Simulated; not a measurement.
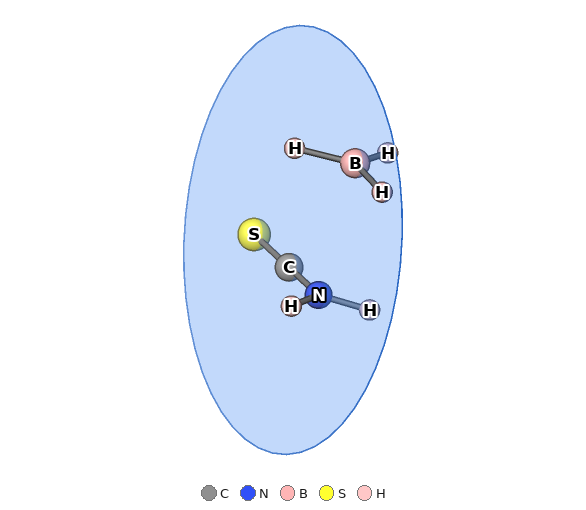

All proper rotation axes (lines) and mirror planes (discs) of the structure are drawn in. Depth is shown by fading: the farther an atom, the more it takes the colour of the background. Charge +1, singlet. The computed structure is the end point of a PBE-D4/def2-SVP optimisation. No frequency run is at hand to confirm it as a minimum.

Name the symmetry elements and the point group.

It has 1 mirror plane. Point group Cs. The group has 2 operations. The geometry is achiral, and symmetry allows a dipole moment.

Timing: the calculation behind this (9 atoms in its input) needed 26 s on 2 threads of Arm Neoverse V1. The host was shared, so the time is rough. The program was a development build.
